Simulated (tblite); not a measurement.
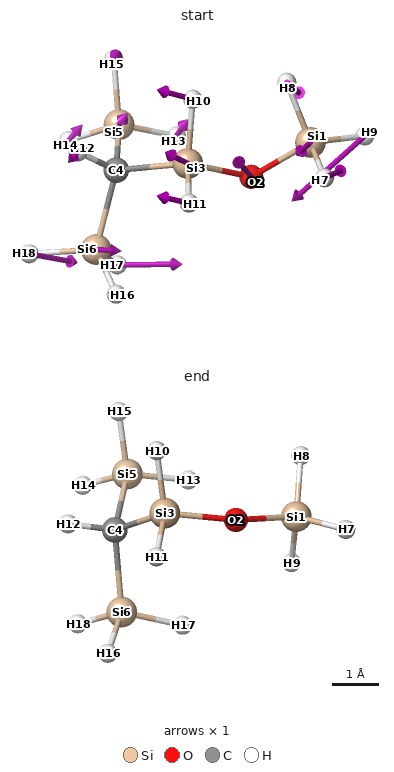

The structure of CH12OSi4 before (top) and after (bottom) a relaxation, at one scale. The purple arrows give the displacements, at their true length.

Style: ball-and-stick. Shown at a tilt.

Method: tblite, GFN2-xTB geometry optimisation, gas phase. 

Question: Summarise the run.

Answer: Over 230 geometry steps the energy falls by 1.052 eV. H9 moves most after the best rigid fit: 2.31 Å. Largest moves by element: H 2.31 Å, O 1.30 Å, Si 0.83 Å, C 0.11 Å. Some distances before and after: Si1–Si3 2.746 → 3.177 Å, O2–Si3 1.733 → 1.620 Å, C4–Si5 1.858 → 1.901 Å, C4–H12 1.127 → 1.094 Å. Among the angles between lasting bonds that change: Si1–O2–Si3 104.8° → 158.1°, O2–Si3–H11 109.6° → 103.8°, O2–Si1–H7 109.3° → 104.2°. Among other motions, groups turn about O2–Si3 by about 125°, Si1–O2 by about 95°, C4–Si6 by about 30°.

Run time: the GFN2-xTB geometry optimisation behind this (18 atoms in its input) took 3.4 s of wall time on one thread of Intel Xeon Platinum 8259CL, with a peak memory of 0.18 GiB. The host was shared with other jobs, which can slow a run.
